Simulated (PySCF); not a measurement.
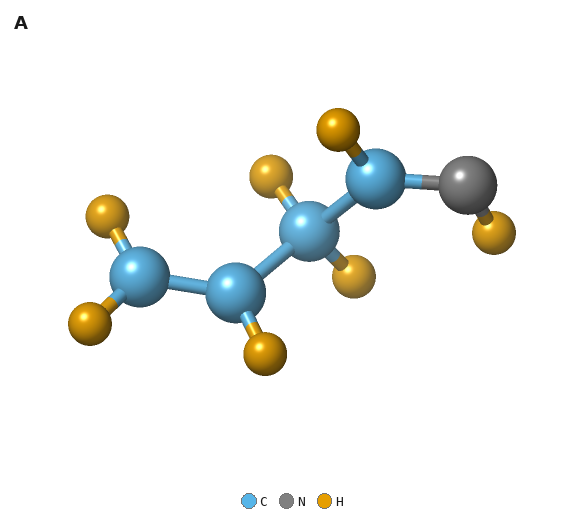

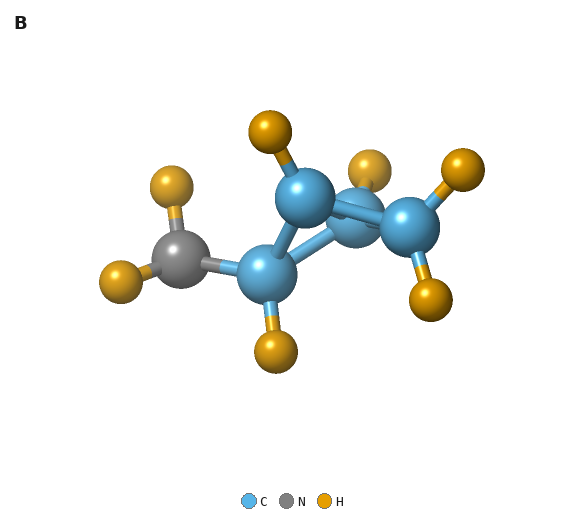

2 stationary structures of one formula. Geometries: PBE0-D3(BJ)/def2-SVP. Electronic energies: PBE0-D3(BJ)/def2-SVP (PySCF 2.14.0), without zero-point energy. No frequency run is at hand to confirm each as a minimum. Each is one conformer, not always the lowest.

Are they conformers, stereoisomers or constitutional isomers?

They are constitutional isomers of C4H7N: A `[H]/N=C\CC=C`, B `N[C@@H]1[C@H]2C[C@@H]12`.

Which is lowest in energy, and by how much?

A is lowest; B lies 70.3 kJ/mol above it.

Of two timed runs behind this (PBE0-D3(BJ)/def2-SVP geometry optimisation; inputs of 12 atoms), the shorter took 47 s of wall time and the longer 71 s, on one thread (processor not recorded).
